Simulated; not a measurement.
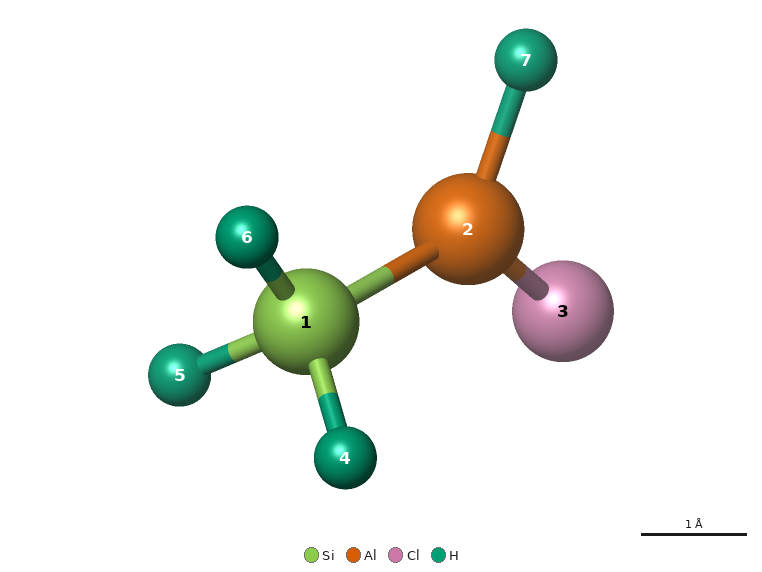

The picture comes from a calculation with the program.

Orthographic view with a scale bar. Geometry: atoms displaced at random (about 0.07 Å) from a stationary point of GFN2-xTB.

Reconstruct the coordinates (Å) as seen: x to the right, y up, z towards the viewer, origin at the mean of the atomic positions.

```xyz
7
AlClH4Si
Si  -0.67  -0.35   0.64
Al   0.87   0.53  -0.82
Cl   1.78  -0.25  -2.33
H   -0.30  -1.65   1.49
H   -1.88  -0.86  -0.14
H   -1.23   0.45   1.66
H    1.42   2.14  -0.50
```

Cost: the CCSD(T)/def2-TZVPP run behind this (7 atoms in its input) needed 78 s of wall time on 4 threads (processor not recorded). The program was a development build.
